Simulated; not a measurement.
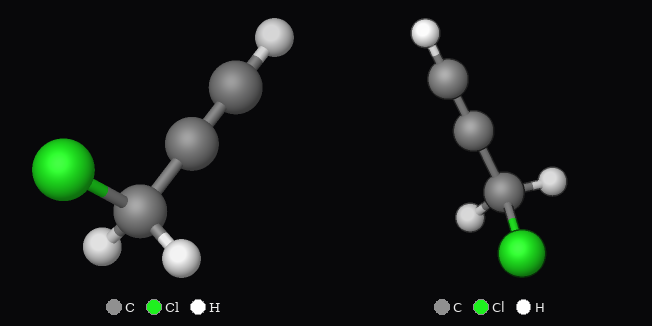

The same structure drawn twice, from different directions.

The computed structure is the end point of a PBE-D4/def2-SVP optimisation. No frequency run is at hand to confirm it as a minimum.

> What is the molecular formula?

C₃H₃Cl, 7 atoms: 3 carbon, 3 hydrogen and 1 chlorine.

> Which point group does it belong to?

Cs.

> How many atoms are distinct by symmetry?

6: 1 C, 1 C, 1 C, 1 Cl, 1 H, 2 H.

> How many bonds of each kind are drawn?

3 C–H, 2 C–C, 1 C–Cl. Sticks follow a distance rule.

Time and hardware: the calculation behind this (7 atoms in its input) took 10 s of wall time on 2 threads of Arm Neoverse V1. The host was shared, and the program was a development build.
